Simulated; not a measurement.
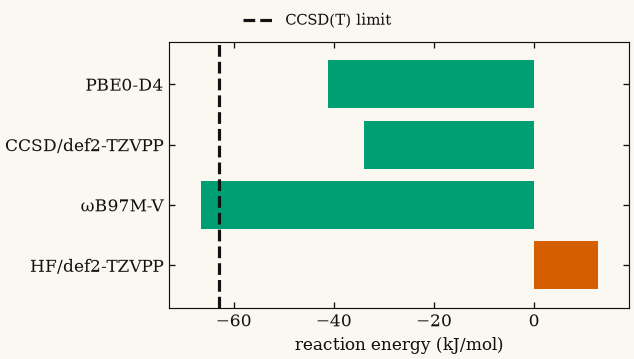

Electronic reaction energy of KLi ([Li][K]) + C₂H₆O (COC) → CH₃K ([CH3][K]) + CH₃LiO ([Li][O]C) (SMILES in brackets) at several levels (functionals in def2-TZVPP unless a basis is named), isolated molecules at PBE0-D4 triple-zeta geometries, minima by their frequencies, no zero-point or thermal terms. The line is frozen-core CCSD(T) at the basis limit (MP2 extrapolated from triple and quadruple zeta, plus CCSD(T) less MP2 in a smaller set). The distance of CCSD/def2-TZVPP to the limit includes basis error. The limit lies 24.5 kJ/mol from CCSD(T)/def2-TZVPP, so the line itself is uncertain by a part of that.

### Which level comes closest to the line (CCSD(T) limit), and which misses most?

Closest ωB97M-V (−66.5 kJ/mol), against −62.9 kJ/mol; farthest HF/def2-TZVPP (12.7 kJ/mol).

### Give the values.

```tsv
level	kJ/mol	less CCSD(T) limit
PBE0-D4	−41.2	21.8
CCSD/def2-TZVPP	−34.0	28.9
ωB97M-V	−66.5	−3.6
HF/def2-TZVPP	12.7	75.6
CCSD(T) limit	−62.9	0.0
```

Known limits of this run: no scalar relativity up to krypton; outer-core shells are correlated without core-valence functions, which makes the correlated values less sure.
